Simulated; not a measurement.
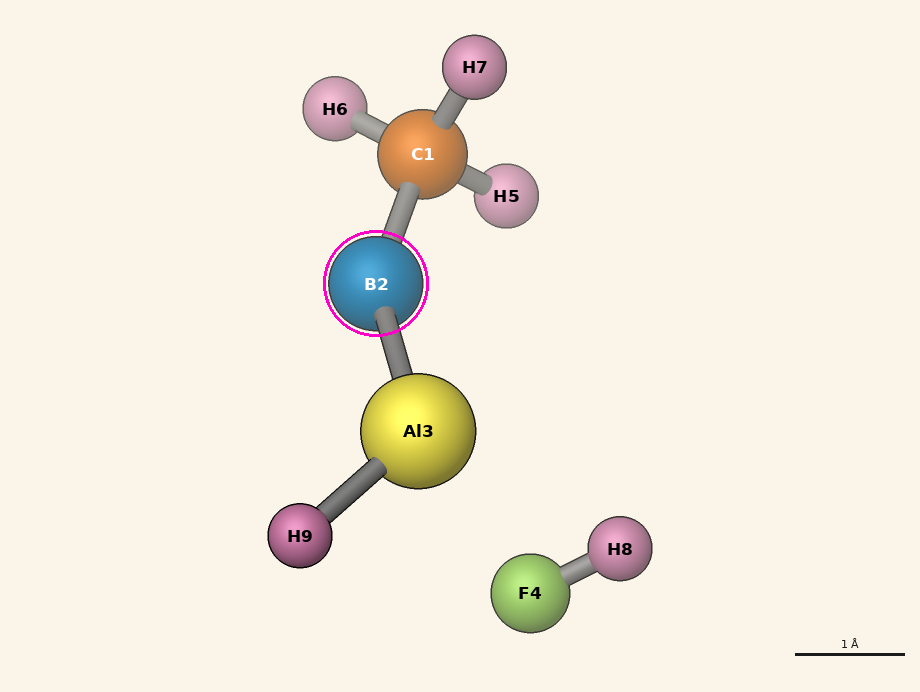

Orthographic view. Distant atoms are faded towards the background colour. The computed structure is the end point of a PBE0-D4/def2-TZVP optimisation. No frequency run is at hand to confirm it as a minimum.

### Name the neighbours of the circled atom.

The circled atom is B2; it is bonded to C1, Al3.

### Which atom is nearest the viewer?

H9, 2.2 Å in front of the mean position.

### Of B2 and Al3, which is nearer the viewer?

Al3; the bond to B2 points away from the viewer, so it looks shorter than its 2.05 Å.

Cost: the PBE0-D4/def2-TZVP run behind this (9 atoms in its input) needed 61 s of wall time on 2 threads of AMD EPYC 7R32. The host was shared, and the program was a development build.
